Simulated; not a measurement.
**Stack of 1T-IrSeTe under F-SiSi-F chair, unshifted in a perpendicular field**

Aim: how the stack of 1T-IrSeTe under F-SiSi-F chair, unshifted screens a field along its normal, and what the field does to its bands. A positive field points along +c.

Main program and level: unnamed code; plane-wave DFT, PBE-D3(BJ), built-in PAW, in the first sound run; inputs show where later runs differ.

## 1. The structure

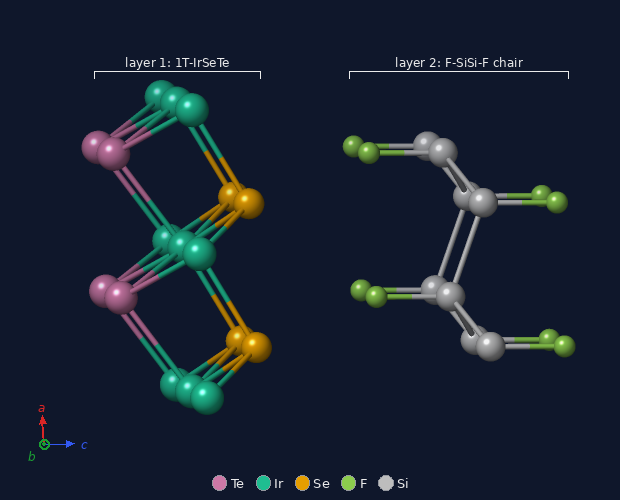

The cell as given, from the side, with the c axis across the page (tellurium pink, iridium teal, selenium orange, fluorine green, silicon light grey). 2×2×1 cells are drawn. Some periodic images of atoms are drawn too.

The cell holds 7 atoms: 1 Te, 1 Ir, 1 Se, 2 F and 2 Si. Cell: a = 3.674 Å, b = 3.674 Å, c = 27.903 Å, α = 90.0°, β = 90.0°, γ = 120.0°. Regions: layer 1: 1T-IrSeTe, 3 atoms (1 Te, 1 Ir and 1 Se); layer 2: F-SiSi-F chair, 4 atoms (2 F and 2 Si). Vacuum lies along c.

## 2. Relaxing the slab

The starting cell is a guess, so the in-plane lattice and the atoms are relaxed first, with the slab cut off from its images along the normal. The program lengthens the vector along the normal by itself, so c and the volume that it reports differ from the typed ones.

input.yaml

```yaml
crystal:
  lattice:
    - [3.6741535, 0.0, 0.0]
    - [-1.83707675, 3.1819102684, 0.0]
    - [0.0, 0.0, 27.9028290188]
  atoms:
    - { symbol: Te, position: [0.6666666667, 0.3333333333, 0.3225479393] }
    - { symbol: Ir, position: [0.0, 0.0, 0.3802960036] }
    - { symbol: Se, position: [0.3333333333, 0.6666666667, 0.4265814413] }
    - { symbol: F, position: [0.6666666667, 0.3333333333, 0.5305135551] }
    - { symbol: Si, position: [0.6666666667, 0.3333333333, 0.5907225037] }
    - { symbol: Si, position: [0.3333333333, 0.6666666667, 0.6172431121] }
    - { symbol: F, position: [0.3333333333, 0.6666666667, 0.6774520607] }
  periodic: [true, true, false]
kpoints:
  mp_grid: { grid: [12, 12, 1] }
hamiltonian:
  xc: pbe
  dispersion: d3bj
scf:
  occupations: { method: fermi_dirac, width: 0.05 }
  convergence: { dr2_threshold: 1.0e-09 }
relax:
  f_tol: 0.004
  max_steps: 90
  cell: {}
output:
  write_potential: true
  write_density: true
  volumetric_format: npy
```

On the command line:

```console
dft run input.yaml --threads 4 --pin off --max-ram 6144MiB --backend cpu --events-out ev --progress --plain --runs-dir out
```

Numbers of over 12 decimals in the logs are rounded to 6 here.

What it wrote:

```text
Warning: crystal.periodic: the lattice vector that does not repeat stood 0.000° off the slab's normal, 27.903 Å along it as the deck builds it. The run solves the slab on a vector along the normal, 43.606 Å long, with every atom where it was (on the deck's vector they left 18.00 Å outside them, and the widest stretch free of ions among them is 2.90 Å). A fractional position that the run reports is one of the run's ce [...]
Warning: relax.cell: scf.convergence.dr2_threshold = 1e-9 eV is looser than the 1.76712965853e-10 eV advised for a relaxation that steers and ends on the stress (1e-10 eV for each atom of the cell: 7, times the square of relax.cell.stress_2d_tol = 0.05 N/m over 19.9 Å (the atoms' height at the walk's start and 5 Å past either face), 2.512e-2 GPa, over a crystal's default 0.05). What an SCF threshold leaves in a stress goes as its square root, and in the free energy as the threshold itself, and one threshold admits the most on a small cell: [figures from the program's tests cut] Set scf.convergence.dr2_threshold to 1.76712965853e-10 eV or tighter. [rest of the remark cut]
crystal.periodic: the lattice vector that does not repeat stood 0.000° off the slab's normal, 27.903 Å along it as the deck builds it. The run solves the slab on a vector along the normal, 43.606 Å long, with every atom where it was (on the deck's vector they left 18.00 Å outside them, and the widest stretch free of ions among them is 2.90 Å). A fractional position that the run reports is one of the run's cell, which [...]
Engine: dft, aarch64-unknown-linux-gnu
Pseudopotentials: kind: paw
Pseudopotential: Te, paw, valence charge 16, recommended cutoff 420 eV (normal), Te.paw
Pseudopotential: Ir, paw, valence charge 17, recommended cutoff 420 eV (normal), Ir.paw
Pseudopotential: Se, paw, valence charge 16, recommended cutoff 420 eV (normal), Se.paw
Pseudopotential: F, paw, valence charge 7, recommended cutoff 420 eV (normal), F.paw
Pseudopotential: Si, paw, valence charge 4, recommended cutoff 420 eV (normal), Si.paw
Functional definition: PBE
  parameter kappa = 0.804
  parameter beta = 0.066725
  exchange = pbe_x(kappa = kappa, mu = beta*pi^2/3)
  correlation = pbe_c(beta = beta)
Crystal: 7 atoms, lattice volume = 509.786 Å³
Basis set: ecut = 420 eV, 9949 PW (Γ), exchange–correlation on 50×50×600 points (8 copies of the dense FFT grid, shifted against one another)
Bands: 43, of which v1, the nominal top of the filled ones, is band 36 counted from 1 (35 counted from 0)
Symmetry: 6 space group operations
Space group: P3m1 (ITA 156), of the structure as read, at distance tolerance 8.0e-5 Å
k-points: 19 of 144 (time reversal used)
Non-local potential: Te, projectors of the file, l = 0: 2, l = 1: 2, l = 2: 2, l = 3: 2
Non-local potential: Ir, projectors of the file, l = 0: 3, l = 1: 2, l = 2: 2, l = 3: 1
Non-local potential: Se, projectors of the file, l = 0: 2, l = 1: 2, l = 2: 3, l = 3: 1
Non-local potential: F, projectors of the file, l = 0: 2, l = 1: 2, l = 2: 1
Non-local potential: Si, projectors of the file, l = 0: 2, l = 1: 2, l = 2: 2
PAW form: soft (Blöchl's): semilocal exchange-correlation on the pseudo side does not see the compensation charge
PAW one-centre angular grid: Te, 590 points (default); XC on 64 Gauss nodes
PAW one-centre angular grid: Ir, 590 points (default); XC on 64 Gauss nodes
PAW one-centre angular grid: Se, 590 points (default); XC on 64 Gauss nodes
PAW one-centre angular grid: F, 110 points (default); XC on 64 Gauss nodes
PAW one-centre angular grid: Si, 110 points (default); XC on 64 Gauss nodes
Initial density: superposition of atomic densities (neutral atoms: chi_scale 0, normalization atom), corrected by the library's trained network
Initial wavefunctions: pseudopotential atomic-orbital guess
Functional: x = pbe(κ = 0.804, μ = 0.219515), c = pbe(β = 0.066725)
SCF iter   1: F=—  HF=-27275.569986 eV  |F-HF|=—  |Δ(HF+E_count)|=         —  Δρ=3.76e-3  dr2=7.98e-1  ethr=1.77e-3  ⟨swp⟩=17.3  Hψ=5944  notcnv=0  defer=5
preconditioner: auto → LDOS  [metal: Δε(μ)=0.037 eV  Ē_g=8.563 eV  σ=0.050 eV  W_gap=0.18  n_scr=26 (ndim 8)  ℏωp=10.3 eV  f_vac=0.709  D(μ)=2.65/eV (n_scr^D=12)  β→1.0]
SCF iter   2: F=—  HF=-27275.528196 eV  |F-HF|=—  |Δ(HF+E_count)|=   4.18e-2  Δρ=1.23e-3  dr2=7.14e-2  ethr=1.12e-3  ⟨swp⟩=2.5  Hψ=1076  notcnv=0  defer=32
SCF iter   3: F=—  HF=-27275.525903 eV  |F-HF|=—  |Δ(HF+E_count)|=   2.29e-3  Δρ=7.31e-4  dr2=3.36e-3  ethr=1.01e-4  ⟨swp⟩=3.2  Hψ=1400  notcnv=0  defer=32
SCF iter   4: F=—  HF=-27275.525529 eV  |F-HF|=—  |Δ(HF+E_count)|=   3.74e-4  Δρ=4.93e-4  dr2=9.47e-4  ethr=4.74e-6  ⟨swp⟩=3.2  Hψ=1872  notcnv=0  defer=25
SCF iter   5: F=—  HF=-27275.525447 eV  |F-HF|=—  |Δ(HF+E_count)|=   8.22e-5  Δρ=8.52e-5  dr2=4.35e-5  ethr=1.33e-6  ⟨swp⟩=2.7  Hψ=1331  notcnv=0  defer=25
SCF iter   6: F=—  HF=-27275.525122 eV  |F-HF|=—  |Δ(HF+E_count)|=   3.25e-4  Δρ=2.97e-5  dr2=5.96e-6  ethr=6.12e-8  ⟨swp⟩=3.1  Hψ=1738  notcnv=0  defer=25
SCF iter   7: F=—  HF=-27275.525092 eV  |F-HF|=—  |Δ(HF+E_count)|=   3.01e-5  Δρ=1.46e-5  dr2=1.90e-6  ethr=8.39e-9  ⟨swp⟩=3.7  Hψ=1897  notcnv=0  defer=25
SCF iter   8: F=—  HF=-27275.525094 eV  |F-HF|=—  |Δ(HF+E_count)|=   2.22e-6  Δρ=6.93e-6  dr2=4.57e-7  ethr=2.68e-9  ⟨swp⟩=2.1  Hψ=1084  notcnv=0  defer=25
SCF iter   9: F=—  HF=-27275.525095 eV  |F-HF|=—  |Δ(HF+E_count)|=   1.52e-7  Δρ=2.91e-6  dr2=6.60e-8  ethr=6.44e-10  ⟨swp⟩=3.2  Hψ=1535  notcnv=0  defer=25
SCF iter  10: F=—  HF=-27275.525095 eV  |F-HF|=—  |Δ(HF+E_count)|=   5.85e-8  Δρ=1.02e-6  dr2=6.85e-9  ethr=9.29e-11  ⟨swp⟩=2.8  Hψ=1411  notcnv=0  defer=25
SCF iter  11: F=-27275.525095 eV  HF=-27275.525095 eV  |F-HF|=2.90e-8  |Δ(HF+E_count)|=   4.08e-8  Δρ=2.53e-7  dr2=4.57e-10  ethr=1.41e-12  ⟨swp⟩=12.2  Hψ=6406  notcnv=0
SCF 1 converged in 11 iterations: F = -27275.525095 eV  dr2 = 4.57e-10
  greatest PAW one-centre occupation: 1.000 electrons in one spin orbital (limit 2), on the Ir atom at site 1 (counted from 0), in its partial waves of l = 0
relax step   1: F+E_penalty+E_count = -27275.52509469 eV  Δ(F+E_penalty+E_count) = +0.000e0 eV  max|allowed force component| = 2.036e0 eV/Å  Δτ_max = 0.0000 Å  P = +7.228 N/m  Ω = 509.786 Å³  fix = [c, alpha, beta]  reactions: c +0.000 N/m  (11 SCF iters, accepted)
Crystal: 7 atoms, lattice volume = 540.449 Å³
Basis set: ecut = 420 eV, 10561 PW (Γ), exchange–correlation on 50×50×600 points (8 copies of the dense FFT grid, shifted against one another)
Initial density: handed on by an earlier stage of this run
Initial wavefunctions: those handed on with the density
[...]
relax step   6: F+E_penalty+E_count = -27275.83764222 eV  Δ(F+E_penalty+E_count) = -2.416e-4 eV  max|allowed force component| = 8.476e-3 eV/Å  Δτ_max = 0.0141 Å  P = +0.010 N/m  Ω = 556.128 Å³  energy of the carried Pulay correction = -1.629e-2 eV  fix = [c, alpha, beta]  reactions: c +0.000 N/m  (10 SCF iters, accepted)
relax step   7: F+E_penalty+E_count = -27275.83762829 eV  Δ(F+E_penalty+E_count) = +1.393e-5 eV  max|allowed force component| = 2.121e-3 eV/Å  Δτ_max = 0.0025 Å  P = -0.000 N/m  Ω = 556.193 Å³  energy of the carried Pulay correction = -1.632e-2 eV  fix = [c, alpha, beta]  reactions: c -0.000 N/m  (8 SCF iters, accepted)
relax step   8: F+E_penalty+E_count = -27275.86817879 eV  Δ(F+E_penalty+E_count) = -3.055e-2 eV  max|allowed force component| = 5.570e-3 eV/Å  Δτ_max = 0.0000 Å  P = +0.500 N/m  Ω = 556.193 Å³  fix = [c, alpha, beta]  reactions: c +0.000 N/m  stress off target by 5.00e-1 N/m on what of the cell is left free  SCF on the basis re-selected at this cell (its energy is not comparable with the rows above)  (8 SCF iters)
relax step   9: F+E_penalty+E_count = -27275.86862968 eV  Δ(F+E_penalty+E_count) = -4.509e-4 eV  max|allowed force component| = 3.298e-2 eV/Å  Δτ_max = 0.0178 Å  P = +0.176 N/m  Ω = 559.345 Å³  energy of the carried Pulay correction = -1.053e-3 eV  fix = [c, alpha, beta]  reactions: c +0.000 N/m  (8 SCF iters, accepted)
relax step  10: F+E_penalty+E_count = -27275.86828202 eV  Δ(F+E_penalty+E_count) = +3.477e-4 eV  max|allowed force component| = 1.385e-2 eV/Å  Δτ_max = 0.0072 Å  P = -0.014 N/m  Ω = 561.089 Å³  energy of the carried Pulay correction = -1.659e-3 eV  fix = [c, alpha, beta]  reactions: c -0.000 N/m  (8 SCF iters, accepted)
relax step  11: F+E_penalty+E_count = -27275.86826071 eV  Δ(F+E_penalty+E_count) = +2.131e-5 eV  max|allowed force component| = 5.274e-3 eV/Å  Δτ_max = 0.0015 Å  P = -0.004 N/m  Ω = 561.168 Å³  energy of the carried Pulay correction = -1.687e-3 eV  fix = [c, alpha, beta]  reactions: c -0.000 N/m  (7 SCF iters, accepted)
relax step  12: F+E_penalty+E_count = -27275.86826771 eV  Δ(F+E_penalty+E_count) = -6.995e-6 eV  max|allowed force component| = 2.373e-4 eV/Å  Δτ_max = 0.0002 Å  P = -0.000 N/m  Ω = 561.150 Å³  energy of the carried Pulay correction = -1.681e-3 eV  fix = [c, alpha, beta]  reactions: c -0.000 N/m  (6 SCF iters, accepted)
iter 1 solved again at ethr=8.43e-7 eV; its pass at ethr=3.10e-3 eV (dr2=5.99e-4 eV) is discarded
SCF iter   1: F=—  HF=-27275.865917 eV  |F-HF|=—  |Δ(HF+E_count)|=         —  Δρ=9.88e-5  dr2=1.99e-6  ethr=8.43e-7  ⟨swp⟩=4.9  Hψ=8572  notcnv=0
preconditioner: auto → LDOS  [metal: Δε(μ)=0.082 eV  Ē_g=8.595 eV  σ=0.050 eV  W_gap=0.35  n_scr=68 (ndim 8)  ℏωp=9.8 eV  f_vac=0.729  D(μ)=3.66/eV (n_scr^D=14)  β→1.0]
SCF iter   2: F=—  HF=-27275.870011 eV  |F-HF|=—  |Δ(HF+E_count)|=   4.09e-3  Δρ=2.36e-5  dr2=1.91e-6  ethr=2.80e-9  ⟨swp⟩=4.5  Hψ=2556  notcnv=0  defer=2
SCF iter   3: F=—  HF=-27275.869940 eV  |F-HF|=—  |Δ(HF+E_count)|=   7.02e-5  Δρ=1.18e-5  dr2=3.96e-7  ethr=2.70e-9  ⟨swp⟩=2.6  Hψ=1251  notcnv=0  defer=2
SCF iter   4: F=—  HF=-27275.869998 eV  |F-HF|=—  |Δ(HF+E_count)|=   5.77e-5  Δρ=2.48e-6  dr2=1.51e-8  ethr=5.58e-10  ⟨swp⟩=2.9  Hψ=1415  notcnv=0  defer=2
SCF iter   5: F=—  HF=-27275.870009 eV  |F-HF|=—  |Δ(HF+E_count)|=   1.06e-5  Δρ=9.87e-7  dr2=3.67e-9  ethr=2.13e-11  ⟨swp⟩=3.2  Hψ=1568  notcnv=0  defer=2
SCF iter   6: F=-27275.870010 eV  HF=-27275.870010 eV  |F-HF|=1.01e-7  |Δ(HF+E_count)|=   9.79e-7  Δρ=1.24e-7  dr2=1.35e-10  ethr=1.41e-12  ⟨swp⟩=19.6  Hψ=6896  notcnv=0
SCF 13 converged in 6 iterations: F = -27275.870010 eV  dr2 = 1.35e-10
relax step  13: F+E_penalty+E_count = -27275.87000978 eV  Δ(F+E_penalty+E_count) = -1.742e-3 eV  max|allowed force component| = 4.726e-4 eV/Å  Δτ_max = 0.0000 Å  P = +0.009 N/m  Ω = 561.150 Å³  fix = [c, alpha, beta]  reactions: c +0.000 N/m  stress off target by 9.45e-3 N/m on what of the cell is left free  SCF on the basis re-selected at this cell (its energy is not comparable with the rows above)  (6 SCF iters)
basis re-selected at this cell: Δ(F+E_penalty+E_count) = -1.742e-3 eV, ΔP = +0.010 N/m vs the last step (what re-selecting the basis moved, of the pressure what is left beyond the Pulay correction that the steps carried, after the strain that the cell walked since its last selection, with what the two solves' SCF thresholds leave and, on support functions, any second-order correction that the steps lacked; it is no m [...]
WARN: The output density's exchange-correlation potential varies sharply where the density is thin. Do not read a vacuum level from v_tot or v_xc, or from such a field of the output density. On a cell that repeats whose density bears no net charge and no dipole along the vacuum's axis use v_es (v_loc + v_h of the components); under efield.dipole_correction with no amplitude use v_es + v_field, which holds any externa [...]
SCF converged after 6 iterations
Free energy (F): -27275.870010 eV
Harris-Foulkes:  -27275.870010 eV  (|F-HF|=1.01e-7)
Internal energy: -27275.841061 eV  (E = F + TS)
E sigma→0 (E₀):  -27275.855535 eV
Entropy (-TS):   -0.028949 eV (-4.136 meV/atom)
Fermi energy:    -5.344208 eV
--- Per-component energies (eV) ---
  E_band       = -2011.885351
  E_kinetic    = 1418.877626
  E_local      = -278460.752966  (includes V_loc(G=0)·N_el)
  E_nonlocal   = -633.140529
  E_hartree    = 138497.685241
  E_xc         = -765.328852
  E_vxc        = -798.849875  (∫ρ·V_xc dr)
  E_paw        = -17225.685121  (= ΣΔE_a)
  E_vpaw       = -533.395145  (= ΣTr[D̂ρ^β])
  E_aug_tail   = 0.003376  (compensation charges beyond the density's cutoff)
  E_ewald      = 129894.025034
  E_disp       = -1.524868  (pairwise vdW)
  E_smearing   = -0.028949  (= −TS)
  E_closure    = -0.000000  (closes the sum)
  Σ components = -27275.870010   (vs F -27275.870010, Δ=0.00e0)
--- Forces (eV/Å), atoms counted from 1 ---
  atom   1  Te     0.00000000     0.00000000     0.00009664
  atom   2  Ir    -0.00000000    -0.00000000    -0.00005825
  atom   3  Se    -0.00000000    -0.00000000     0.00001297
  atom   4  F      0.00000000     0.00000000    -0.00005960
  atom   5  Si     0.00000000     0.00000000     0.00001795
  atom   6  Si    -0.00000000    -0.00000000    -0.00038867
  atom   7  F      0.00000000    -0.00000000     0.00048825
  max |Σ_I F_I| component: 1.09e-4 eV/Å
--- 2D stress c σ (N/m, compression-positive) ---
        0.009451      -0.000000      -0.000000
       -0.000000       0.009451      -0.000000
       -0.000000      -0.000000       0.000000
  P = ½ c Tr σ = 0.0095 N/m
--- Band table (eV; the first three rows and the last of 19) ---
  k-point 0: bands = [... 32 lower, -5.9531, -5.7714, -5.3361, -5.3361, -5.1604, -2.2073, -2.2073, -1.9980, ... 3 higher]
  k-point 1: bands = [... 32 lower, -6.0896, -5.9372, -5.3272, -5.3025, -4.8212, -2.6050, -2.3175, -2.1617, ... 3 higher]
  k-point 2: bands = [... 32 lower, -6.3945, -5.9405, -5.3150, -5.1508, -4.6120, -3.4277, -2.6681, -2.4206, ... 3 higher]
  k-point 18: bands = [... 32 lower, -8.0773, -6.9121, -6.2087, -5.6702, -4.0305, -2.6875, -1.6469, -1.6234, ... 3 higher]
  the weakly bound empty levels are not read free of the cell's end (no_gap_told)
--- Relaxed structure (11 steps of the walk, 11 accepted, 2 SCFs on fresh bases) ---
  F+E_penalty+E_count = -27275.87000978 eV   max|allowed force component| = 4.726e-4 eV/Å   (the final SCF, on the basis selected at the relaxed cell)
  cell:  # Å, volume = 561.1499 Å³
    - [3.854808, 0, 0]
    - [-1.927404, 3.338361, 0]
    - [0, 0, 43.605658]
  atoms:
    - { symbol: Te, position: [0.666667, 0.333333, 0.218633] }
    - { symbol: Ir, position: [1.72688304690883e-17, 4.933951562596661e-18, 0.253076] }
    - { symbol: Se, position: [0.333333, 0.666667, 0.278990] }
    - { symbol: F, position: [0.666667, 0.333333, 0.333758] }
    - { symbol: Si, position: [0.666667, 0.333333, 0.371182] }
    - { symbol: Si, position: [0.333333, 0.666667, 0.387868] }
    - { symbol: F, position: [0.333333, 0.666667, 0.425131] }
```

Elapsed: 7.6 min, on 4 threads of Arm Neoverse N1, shared host; peak memory 1.2 GiB.

This run has no spin polarisation although its electron count is odd.

The steps of the relaxation:

| step | energy less that of the first step (eV) | largest force component (eV/Å) | volume (Å³) |
| --- | --- | --- | --- |
| 1 | 0.0000 | 2.0362 | 509.79 |
| 2 | -0.2275 | 1.1534 | 540.45 |
| 3 | -0.2995 | 0.2583 | 551.78 |
| 4 | -0.3107 | 0.1318 | 555.82 |
| 5 | -0.3123 | 0.0324 | 556.16 |
| 6 | -0.3125 | 0.0085 | 556.13 |
| 7 | -0.3125 | 0.0021 | 556.19 |
| 8* | -0.3431 | 0.0056 | 556.19 |
| 9 | -0.3435 | 0.0330 | 559.35 |
| 10 | -0.3432 | 0.0138 | 561.09 |
| 11 | -0.3432 | 0.0053 | 561.17 |
| 12 | -0.3432 | 0.0002 | 561.15 |
| 13* | -0.3449 | 0.0005 | 561.15 |

Relaxation steps marked * repeat the geometry before them on a plane-wave basis chosen anew for their cell, so energy and pressure can jump there.

Forces are held to the 6 operations that the run works with; a distortion that breaks them can't arise in this run.

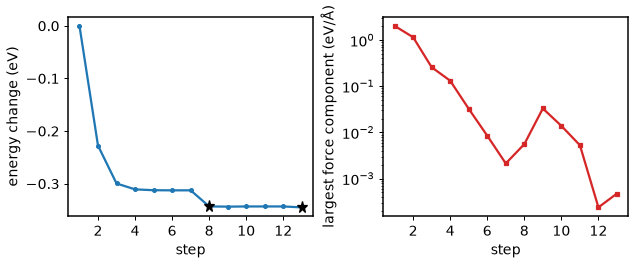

Energy and largest force along the relaxation. Stars mark steps on a basis chosen anew.

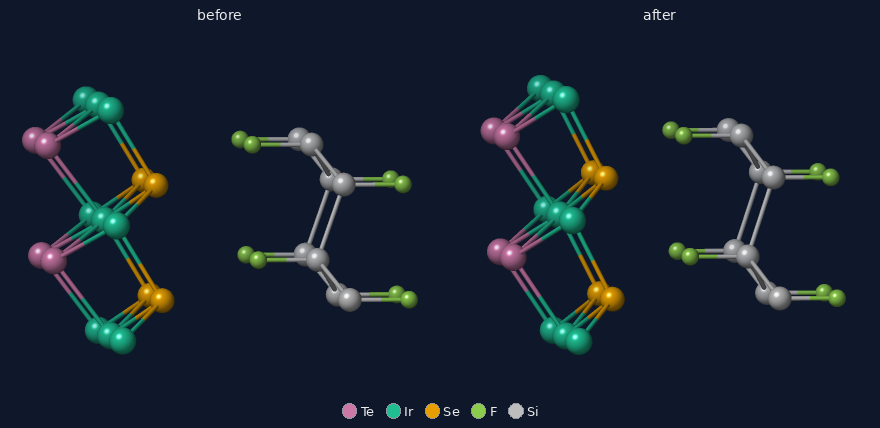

The structure before and after the relaxation, drawn at the same scale.

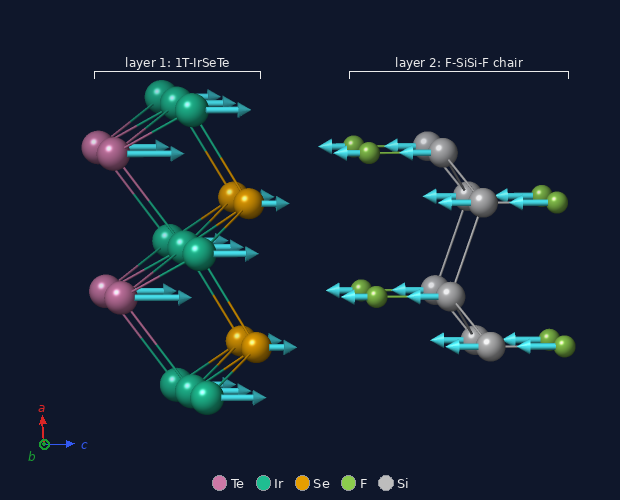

Displacements in the relaxation, exaggerated, measured against the changing cell; the longest in the cell stands for 0.53 Å. 2×2×1 cells are drawn. Some periodic images of atoms are drawn too.

| cell as run | before | after | change |
| --- | --- | --- | --- |
| a (Å) | 3.674 | 3.855 | +4.9 % |
| b (Å) | 3.674 | 3.855 | +4.9 % |

The atoms that moved most (Å, along periodic axes as changes of fractional coordinates times the final cell, across vacuum about the mean position):

| atom | dx | dy | dz | length |
| --- | --- | --- | --- | --- |
| Te1 | 0.000 | 0.000 | 0.534 | 0.534 |
| Ir2 | 0.000 | 0.000 | 0.424 | 0.424 |
| F7 | 0.000 | 0.000 | -0.365 | 0.365 |
| Si6 | 0.000 | 0.000 | -0.310 | 0.310 |
| Si5 | 0.000 | 0.000 | -0.297 | 0.297 |
| Se3 | 0.000 | 0.000 | 0.263 | 0.263 |
| F4 | 0.000 | 0.000 | -0.249 | 0.249 |

Numbers from this step:

| Quantity | Value |
| --- | --- |
| energy at zero smearing | -27275.8555 eV |

The lattice constant a goes from 3.674 to 3.855 Å.

[end of part 1 of 4]

[Logs are printed without paths, hosts, clocks, repeated set-up lines and the standing remarks that a program may print on its own settings, such as how far it seeks lower states.]

[Hosts, paths, dates, database ids (printed as entryN), source tags and the programs' standing remarks are cut or masked in the printed files.]

[Maps of the electrostatic potential energy from the program leave out the sawtooth potential of an applied field or a dipole correction, so their vacuum need not be flat; planar profiles and work functions include it.]
